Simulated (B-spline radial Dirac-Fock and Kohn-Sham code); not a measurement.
The tennessine atom. Level of theory: Dirac partial waves in the static Dirac–Fock field with Furness–McCarthy exchange, no polarisation or absorption; calculated with a B-spline radial code.

Predict the main features of the following plot. Differential cross section for elastic electron scattering against angle at 77.4 eV, computed at the marked angles.

At 77.4 eV the cross section is 66.6 bohr²/sr at 0°, 1.3 at 90° and 7.0 at 180°, with minima near 40°, 80°, 120° and 150°; the integral is 42.7 bohr². The model is rough under about 200 eV.

The computed plot:

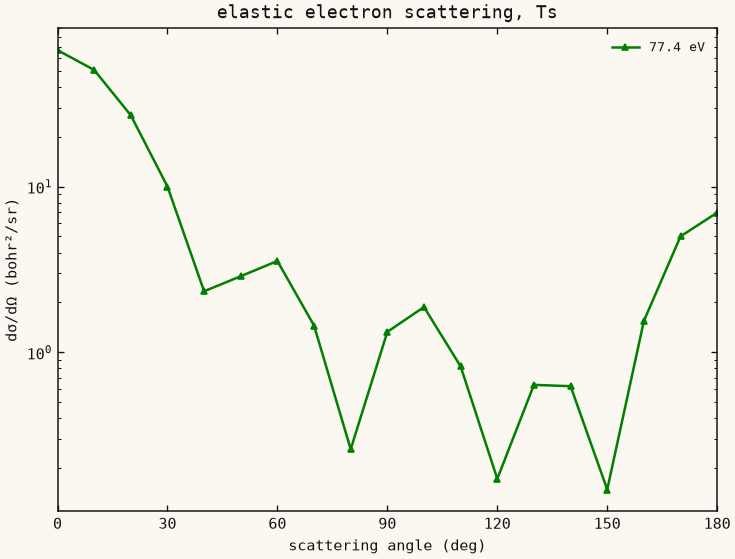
